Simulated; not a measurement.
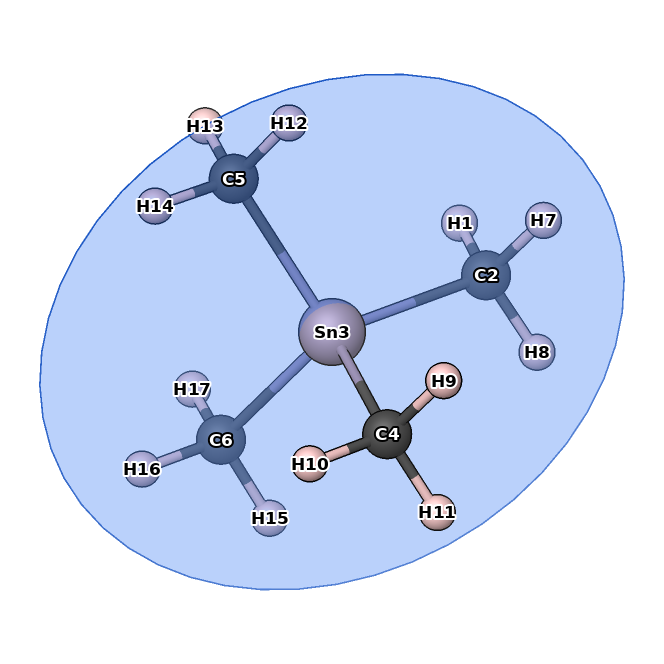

A disc through the centre of mass is drawn in. Atoms fade into the background with distance from the viewer. The computed structure is the end point of a PBE0-D4/def2-TZVP optimisation.

Is the plane of the disc a mirror plane of the structure?

No. The point group is Td, with 4 C3 axes, 3 C2 axes, 3 S4 axes and 6 mirror planes, and this plane isn't one of its mirror planes.

Time and hardware: the PBE0-D4/def2-TZVP relaxation behind this (17 atoms in its input) took 16 s of wall time on one NVIDIA H100 GPU, with 11 threads of AMD EPYC 7R13. The host was shared, and the program was a development build.
